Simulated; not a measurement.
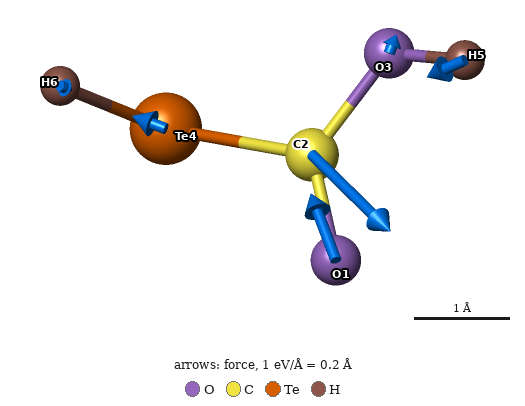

Starting geometry of CH2O2Te with the computed forces as blue arrows. Style: ball-and-stick. Shown at a tilt.

The run was meant to prepare an end point of a later path (hydrogen shift) calculation, from a guessed geometry; whether the relaxed structure still is that end point isn't judged here.

All numbers below come from RKS PBE-D4/def2-SVP. Settings: no spin polarisation; force threshold 0.02 eV/Å; at most 50 steps.

**Is this structure relaxed? If not, where do the atoms go?**

It isn't relaxed: the largest force vector, on C2, is 7.59 eV/Å. The final displacements have little in common with the starting forces (cosine between the two patterns 0.16). The energy falls by 92.0 kJ/mol in 13 geometry steps. Largest force component: 5.2 eV/Å at the start, 0.0068 eV/Å at the end. The largest move after the best rigid fit is that of H6, 1.02 Å. Largest moves by element: H 1.02 Å, Te 0.83 Å, O 0.59 Å, C 0.32 Å. Near-neighbour distances that change, for instance: C2–Te4 2.068 → 2.180 Å, O1–C2 1.284 → 1.204 Å, Te4–H6 1.746 → 1.679 Å, O3–H5 1.040 → 0.985 Å. Among the angles between lasting bonds that change: C2–O3–H5 121.2° → 106.1°, O3–C2–Te4 117.2° → 107.4°, O1–C2–O3 118.5° → 125.6°. Among other motions, groups turn about C2–Te4 by about 90°.

Time and hardware: the PBE-D4/def2-SVP relaxation behind this (6 atoms in its input) took 26 s of wall time on one thread of Arm Neoverse V2, with a peak memory of 0.14 GiB. Launch command: `dft run input.yaml --threads 1 --pin off --max-ram 2048MiB --backend cpu --events-out ev --progress --plain --runs-dir out`. The host was shared, so the time is rough. The program was a development build.
